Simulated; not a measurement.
```xyz
8

B    -1.0264    0.3489   -0.4094
C    -0.2235   -0.7309   -0.9061
B     0.5167   -0.1842    0.1974
O     1.6232   -0.2204    0.9829
H    -0.3150    0.8231    0.5994
H    -2.0112    1.0102   -0.4716
H    -0.2289   -1.4833   -1.6719
H     1.6651    0.4366    1.6792
```

Geometry: PBE0-D4/def2-TZVP.

Computed with RKS PBE0-D4/def2-TZVPP.

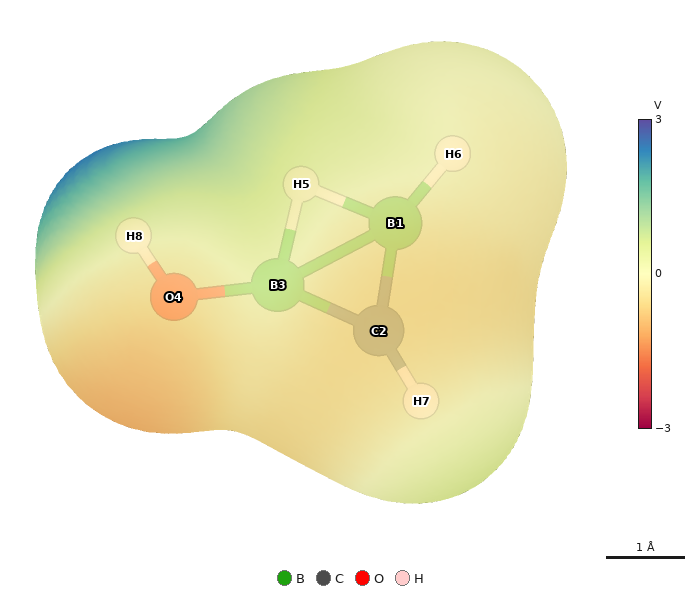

CH$_{4}$B$_{2}$O. The electrostatic potential painted on the density surface at 0.001 e/bohr³, seen at a tilt; red is negative and blue positive.

Q: Which sites attract a positive test charge, and which a negative one?

A: A positive charge is drawn to the negative regions and a negative charge to the positive ones. The most negative region (about −1.0 V) lies over O4, the most positive (about +2.5 V) over H8. O4 is a likely acceptor of a hydrogen bond.

Run time: the PBE0-D4/def2-TZVPP run behind this (8 atoms in its input) took 1.6 s (wall time) on 2 threads of Arm Neoverse V2. The host was shared, so the time is rough. The program was a development build.
